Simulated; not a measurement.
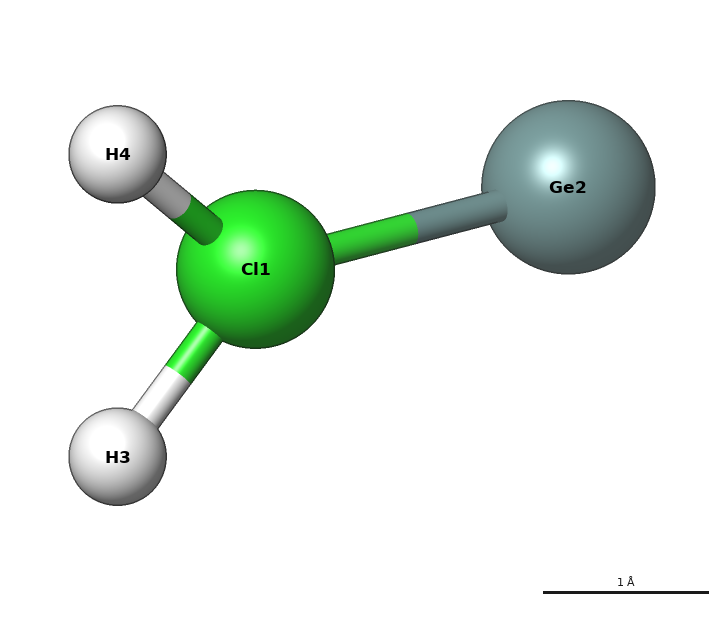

The view is orthographic, and the bar gives the scale. The species has charge +1 and is a spin singlet. Computed geometry: PBE-D4/def2-SVP optimisation. No frequency run is at hand to confirm it as a minimum.

Reconstruct the coordinates (Å) as seen: x to the right, y up, z towards the viewer, origin at the mean of the atomic positions.

```xyz
4
ClGeH2
Cl  -0.06  -0.01   0.04
Ge   1.85   0.49  -1.20
H   -0.90  -1.16   0.21
H   -0.90   0.69   0.95
```

Time and hardware: the run behind this (4 atoms in its input) took 5.5 s of wall time on 2 threads of Intel Xeon Platinum 8488C. The host was shared, and the program was a development build.
